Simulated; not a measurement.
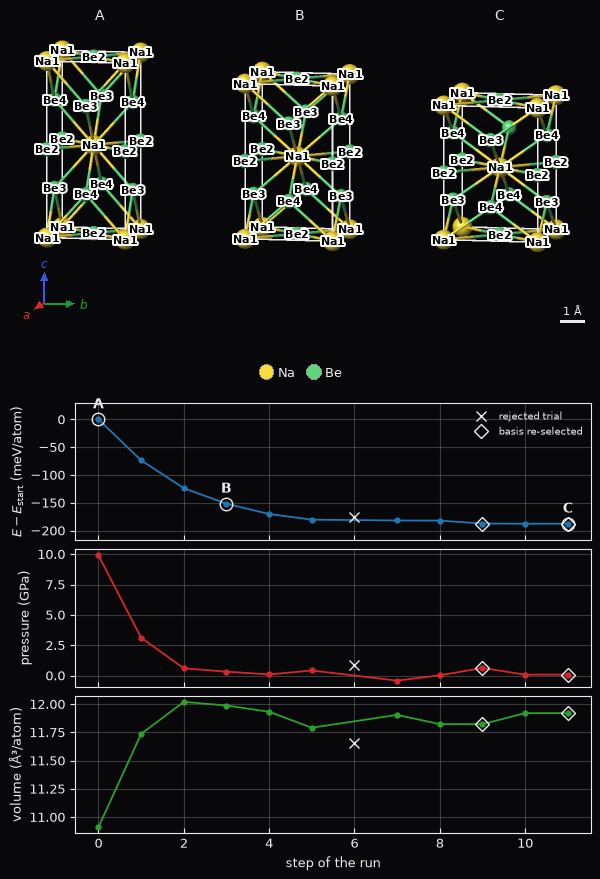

Frames of a relaxation of crystalline NaBe₃ (built on the TiAl3 (D0_22)_139 type) (coarse preliminary run), marked on the history of the run. A ball-and-stick model of the conventional cell (2 times the calculation's cell), seen slightly off an axis. Lengths and directions refer to the drawn axes.

Case: TiAl3 (D0_22) type (I4/mmm, No. 139).

Level of theory: DFT PBE, scalar-relativistic, plane waves, PAW. (plane-wave cutoff 420 eV; k-point mesh 8 × 8 × 8; occupations gaussian; smearing width 0.1 eV; no spin polarisation; cell and atoms relaxed; force threshold 0.04 eV/Å; at most 70 steps)

Describe the path.

Over 8 accepted moves (11 points after the start) the energy falls by 188 meV per atom. All forces vanish by symmetry, so only the cell relaxes. The pressure goes from 9.90 to 0.07 GPa. The line search rejected the trial step at point 6 of the run. The SCF was repeated twice at an unchanged geometry on a basis and grid sized afresh for the cell, which shifted the energy by 5.3 meV per atom at most. No atom moves by more than 0.005 Å relative to the cell. Cell: a = b 3.394 → 4.067 Å (+19.9 %), c 7.580 → 5.765 Å (−23.9 %). Volume +9.2 %. Among the contacts that change: Na1–Be2 2.400 → 2.876 Å, Na1–Be3 2.544 → 2.492 Å. Among the angles between lasting bonds that change: Na1–Be4–Na1 83.7° → 109.3°, Na1–Be4–Na1 123.7° → 109.5°. The space group (tolerance 0.01 Å) goes from I4/mmm (No. 139) to Fm-3m (No. 225). From step 0 to 3: volume +9.9 %, energy −152 meV per atom. From step 3 to 11: volume −0.6 %, energy −35.9 meV per atom.

The PBE cell relaxation behind this (4 atoms in its input) took 41 s on one thread of Arm Neoverse N1, with a peak memory of 0.33 GiB. Command: `dft run input.yaml --threads 1 --pin off --max-ram 2560MiB --backend cpu --events-out ev --progress --plain --runs-dir out`. The host was shared, and the program was a development build.
